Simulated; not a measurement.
# Is the response still linear at 0.5 V/Å? 2H-VSe2 monolayer

The dipole of a slab grows in proportion to a weak field along its normal. Does the weak-field slope carry to a strong field?

Set-up. Plane waves with PAW datasets (the program's set soft_2), PBE-D3(BJ); atoms held at their relaxed places, 18 Å of vacuum, dipole correction, cell area 9.40 Å², spin-polarised, 18×18 k-points, smearing 0.05 eV. Without field the slab has a gap of 0.12 eV.

| run | field (V/Å) | dipole (e·Å) |
| --- | --- | --- |
| run 1 | −0.10 | −0.02873 |
| run 2 | 0.00 | 0.00000 |
| run 3 | 0.10 | 0.02873 |
| run 4 | 0.50 | ? |

Q: Estimate the withheld value from the rows shown.

A least-squares line through the 3 rows shown has slope 0.287300 and intercept 0.000000; no row lies more than 0.00001 e·Å off it. A perfect conductor with that slope would be 180.95 × 0.28730 / 9.40 = 5.53 Å thick. At 0.50 it gives 0.287300 × 0.50 + 0.000000 = 0.14365 e·Å, beyond the rows fitted. Rounding and scatter of the rows alone allow about ±0.00002 e·Å there.

The run itself gives 0.14384 e·Å: a miss of +0.00019 e·Å. That is under 1 % of the induced dipole, so the response is still linear.

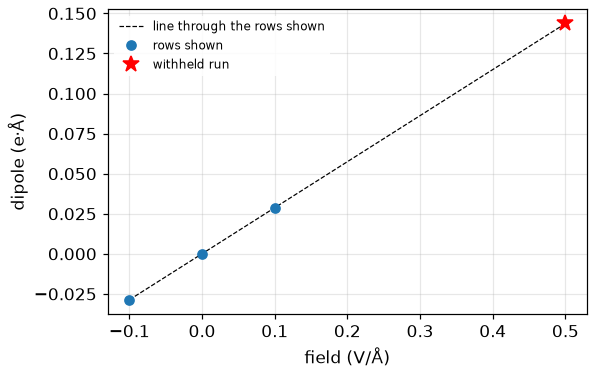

The fit and the withheld run.

**Limits.** Ions are held, so this is the electronic response. Of the series that stay linear within 1 %, this collection keeps about one in seven, and it keeps all that bend. With a small gap or none the response hangs on mesh and smearing, which were not varied here.

Measured cost of this study's runs, whether or not they are used above (PBE-D3(BJ), spin-polarised, VSe2, 3 atoms, cutoff 420 eV), all on 4 threads of Intel Xeon Platinum 8488C (Sapphire Rapids), shared host:

| run | k-mesh | runs | wall time |
| --- | --- | --- | --- |
| cell relaxation | 12×12×1 | 1 | 43 s |
| SCF, bands and DOS | 18×18×1 | 2 | 19 s each |
| SCF and bands | 18×18×1 | 3 | 13 s each |
| relaxation of atoms | 12×12×1 | 2 | 12 s each |
